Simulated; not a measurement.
CHGeO (doublet)

Input

```
basis:
  gaussian: {orbitals: def2-TZVPD}
crystal:
  periodic: [false, false, false]
  atoms:
    - {symbol: C, position_ang: [-0.044045, 0.427910, -0.136836]}
    - {symbol: Ge, position_ang: [-0.770742, -0.873944, -1.335776]}
    - {symbol: O, position_ang: [1.012149, -0.237369, -0.133616]}
    - {symbol: H, position_ang: [-0.136651, 1.361453, 0.458127]}
total_charge: 0
magnetization: {spin_polarized: true, initial_magnetization: 1}
hamiltonian: {xc: pbe0}
output: {forces: true, orbitals: {seedname: orbitals}}
```

Command:

```sh
dft run input.yaml --threads 1 --pin off --max-ram 2610MiB --events-out events.jsonl --progress --plain --runs-dir runs
```

Geometry: PBE0-D3(BJ)/def2-SVP.

These are results of isolated molecule in a Gaussian basis; Kohn-Sham density functional theory, functional PBE0, not measurements.

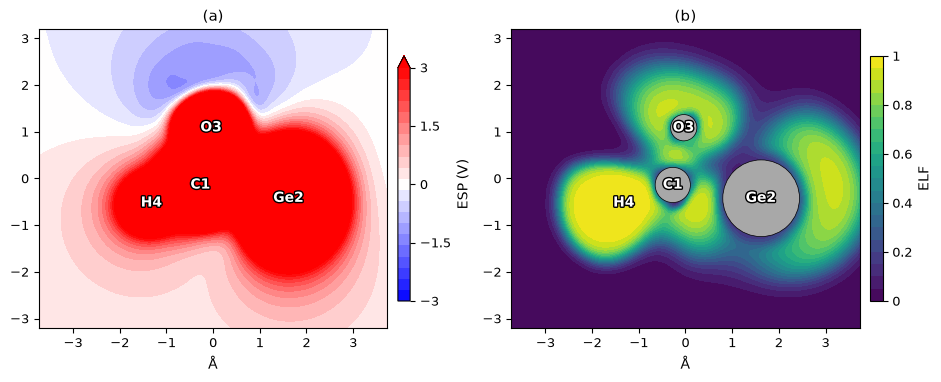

Figure 1. (a) electrostatic potential; (b) ELF on the molecular plane. Grey discs cover the atomic cores in the ELF map.

What do the fields say about this system?

Answer. The section cuts through C, Ge, O and H sites.
C–O (1.25 Å): the ELF peaks at about 0.85 between the atoms: a polar covalent bond.
C–Ge (1.91 Å): the ELF peaks at about 0.85 in the valence shell of C, 0.7 Å from its nucleus, and is about 0.50 at the midpoint.
Ge–O (2.24 Å): the ELF is about 0.20 at the midpoint.
C–H (1.11 Å): the ELF climbs to about 1 towards the hydrogen, as it does in any bond to H: a covalent bond by its length.
The ELF also peaks beside O3, away from the bonds: non-bonding electrons, paired or unpaired.
In this plane, outside the dense part of the molecule, the potential is most negative (−1.3 V) near O3.

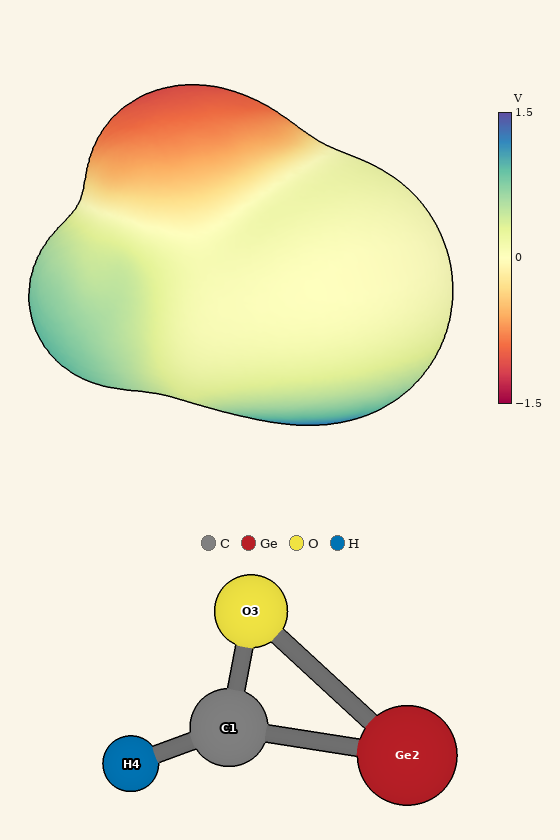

Figure 2. The electrostatic potential painted on the density surface at 0.001 e/bohr³, seen across its widest extent; red is negative and blue positive. The bare structure is drawn below in the same view.

Which sites attract a positive test charge, and which a negative one?

Answer. A positive charge is drawn to the negative regions and a negative charge to the positive ones. The most negative region (about −1.1 V) lies over O3, the most positive (about +1.4 V) over Ge2. O3 is a likely acceptor of a hydrogen bond.

How polar is the molecule by this calculation?

Answer. Its dipole moment is 1.84 D.

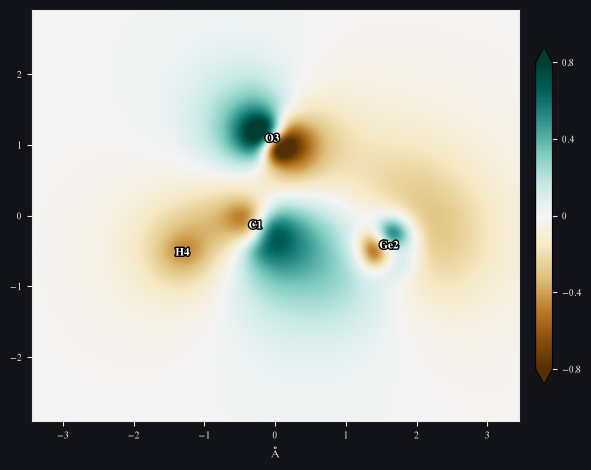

Figure 3. The HOMO (β) on the molecular plane (values in Å⁻³ᐟ²; the overall sign is arbitrary).

Describe this orbital and give its energy.

Answer. By Hirshfeld shares it lies mainly on Ge2 (about 40 %), C1 (about 25 %), O3 (about 25 %) and H4 (about 10 %); it is symmetric in the molecular plane (an in-plane orbital: σ, lone-pair or in-plane π type). Its energy is −7.06 eV.

Run time: the run behind this (4 atoms in its input) took 7.2 s on one thread of Arm Neoverse V2. The host was shared with other jobs. The program was a development build.
